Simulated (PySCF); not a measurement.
**C$_{3}$H$_{5}$FOS: excited-state calculation**

System: C$_{3}$H$_{5}$FOS.
Method: TDDFT PBE0/def2-SVPD, vertical, gas phase, core orbitals frozen in the response (PySCF 2.14.0).

The geometry comes from this level: GFN2-xTB, MD frame at 250 fs, 600 K. It belongs to a series of runs on one base structure; here: MD frame at 250 fs, 600 K.

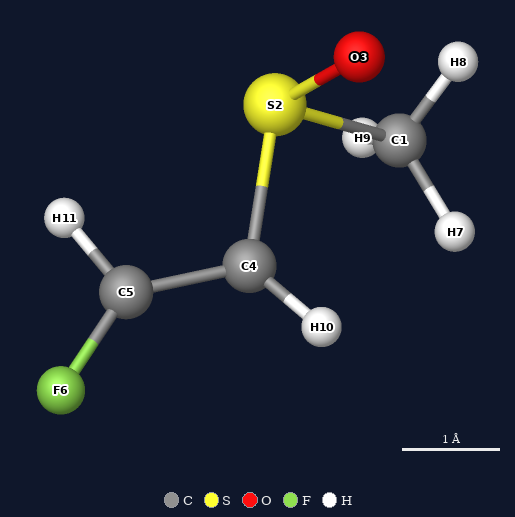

*The structure as given in the input (ball-and-stick view, seen at a tilt; atoms are numbered from 1 in the order of the input).*

Summary

```csv
quantity,value
outcome,converged
total energy,−689.695036 hartree
HOMO,−7.16 eV
LUMO,−0.80 eV
dipole moment,3.05 D
mean polarisability,64.46 a.u.
lowest excitation,5.04 eV
hardware,"1 CPU thread, shared host"
wall time,47 s
peak memory,0.69 GiB
```

Input file
```
{"job": {"kind": "uv", "xc": "PBE0", "basis": "def2-SVPD", "nstates": 5, "ntriplets": 0}, "charge": 0, "multiplicity": 1}
C     -1.840000    -1.011700    -1.144000
S     -0.213700    -1.676900    -0.433200
O     -0.743300    -2.542500     0.604500
C      0.209300    -0.216800     0.443600
C      1.531400     0.041100     0.453100
F      2.331300     0.918700     0.990600
H     -2.299200    -0.234200    -0.463700
H     -2.360100    -1.911200    -1.004500
H     -1.776900    -0.691100    -2.180100
H     -0.375700     0.202500     1.214400
H      2.035300    -0.540300    -0.260200
```

The first line tells a small driver script what to run in PySCF; the rest is the geometry in Å.

Run as:
```bash
OMP_NUM_THREADS=1 python <driver script> task.json out
```

Log
```
coarse grid: 10160 points
cycle   1  E = -689.4503215076  dE =  1.118e+00  |g| = 8.932e-01  |ddm| = 4.591e+00
cycle   2  E = -688.5600690731  dE =  8.903e-01  |g| = 2.203e+00  |ddm| = 2.987e+00
cycle   3  E = -689.5989123668  dE = -1.039e+00  |g| = 2.490e-01  |ddm| = 2.401e+00
cycle   4  E = -689.6096974594  dE = -1.079e-02  |g| = 1.330e-01  |ddm| = 5.028e-01
cycle   5  E = -689.6134195724  dE = -3.722e-03  |g| = 3.403e-02  |ddm| = 2.121e-01
cycle   6  E = -689.6137104012  dE = -2.908e-04  |g| = 1.055e-02  |ddm| = 7.231e-02
cycle   7  E = -689.6137344129  dE = -2.401e-05  |g| = 3.358e-03  |ddm| = 1.600e-02
cycle   8  E = -689.6137368386  dE = -2.426e-06  |g| = 8.285e-04  |ddm| = 4.946e-03
final grid: 95048 points
cycle   9  E = -689.6950114761  dE = -1.861e-05  |g| = 1.020e-02  |ddm| = 7.824e-02
cycle  10  E = -689.6949679383  dE =  4.354e-05  |g| = 1.736e-02  |ddm| = 3.375e-02
cycle  11  E = -689.6950342876  dE = -6.635e-05  |g| = 2.737e-03  |ddm| = 2.132e-02
cycle  12  E = -689.6950358392  dE = -1.552e-06  |g| = 2.502e-04  |ddm| = 3.110e-03
cycle  13  E = -689.6950358511  dE = -1.189e-08  |g| = 1.005e-04  |ddm| = 4.457e-04
cycle  14  E = -689.6950358528  dE = -1.694e-09  |g| = 2.960e-05  |ddm| = 1.340e-04
cycle  15  E = -689.6950358530  dE = -1.876e-10  |g| = 9.717e-06  |ddm| = 5.489e-05
```

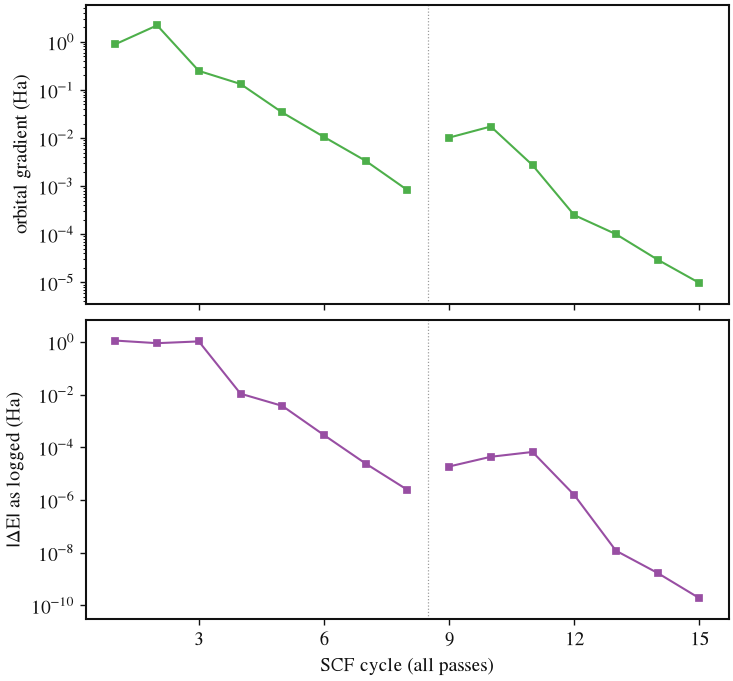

*Convergence of the self-consistent field: orbital gradient and size of the energy change against the SCF cycle. The dotted line marks the change from a coarse to the final integration grid.*

The first 8 cycles use a coarse grid, the final grid takes over at cycle 9, and the field converges after 15 cycles in all.

```
converged SCF energy = -689.6950358530

Static polarisability (au): isotropic 64.461, principal 51.996 57.620 83.766

Singlet excitations
state   eV       nm        f      main configurations
  1   5.0386    246.1   0.01743   H->L 0.96
  2   5.7881    214.2   0.05602   H->L+1 0.95
  3   5.9900    207.0   0.01114   H-1->L 0.82, H-2->L 0.13
  4   6.2979    196.9   0.00571   H->L+2 0.81, H-1->L+1 0.12
  5   6.7456    183.8   0.01742   H->L+3 0.72, H-1->L+1 0.18
```

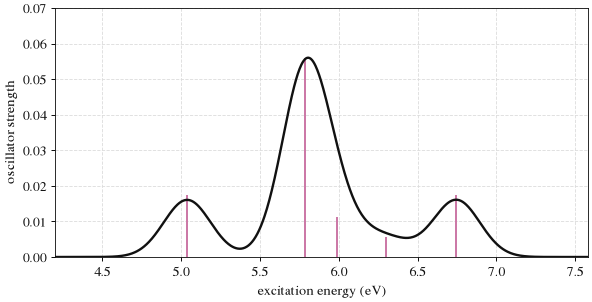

*Computed excitations as sticks (degenerate states added up, dark ones marked on the axis), with a Gaussian envelope of 0.35 eV full width at half maximum, scaled to the tallest.*

Of the 5 states the lowest lies at 5.04 eV (f = 0.017); the strongest line is at 5.79 eV, or 214 nm (f = 0.056).

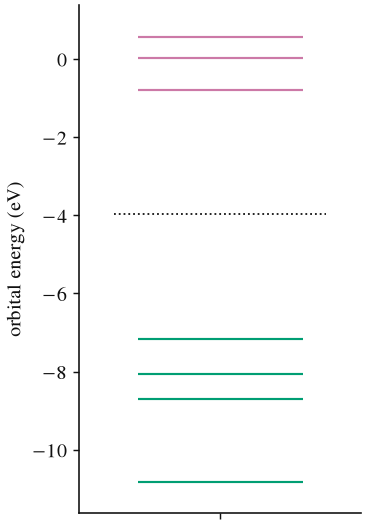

*Orbital energies near the frontier; the dotted line parts filled from empty levels, and levels within 0.02 eV of each other stand side by side.*

Highest filled −7.16 eV, lowest empty −0.80 eV, 6.36 eV apart.

Hardware used: one thread of Intel Xeon at 2.5 GHz. The machine was shared with other jobs.
